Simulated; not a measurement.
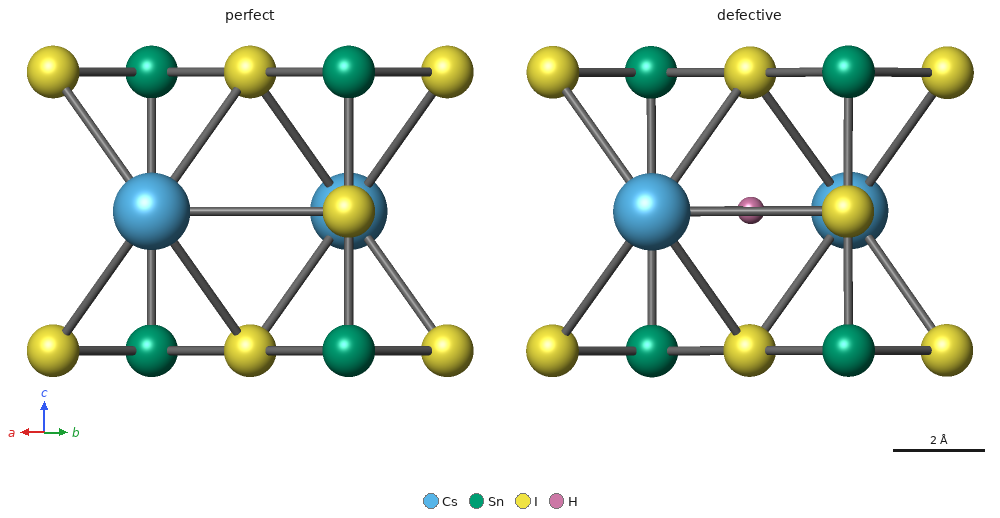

Left: perfect CsSnI3. Right: the same region with one point defect, after relaxing the atoms in a supercell of 40 sites. The picture is a ball-and-stick view of the atoms within 5.4 Å of one point, in a slice 5.0 Å thick across the line of sight, seen along [110].

Theory: DFT, PBEsol, PAW, plane waves. Set-up: plane-wave cutoff 420 eV; k-point mesh 1 × 1 × 1; mesh shifted by (0.25, 0.25, 0.25); collinear spin. Fermi-Dirac smearing of 0.01 eV. The axes drawn are those of the host's conventional cell.

Q: Which defect is it?

A: An extra hydrogen atom is put between the host's atoms (an interstitial).

The charge state of the cell is 0.

Q: How does the lattice respond?

A: The H atom starts at a place that has, in the undisturbed host, about 2 Cs at 3.08 Å, 4 I at 3.08 Å around it and ends with 4 I at 3.04 to 3.09 Å, 2 Cs at 3.08 to 3.09 Å. Of the host's atoms, a caesium atom moves furthest from its site, by 0.04 Å. The cell's net moment is 1.00 μB.

The PBEsol relaxation behind this (41 atoms in its input) took 10 s (wall time) on one NVIDIA H100 GPU, with 4 threads of AMD EPYC 7R13. The machine was shared, so the time is rough. The program was a development build.
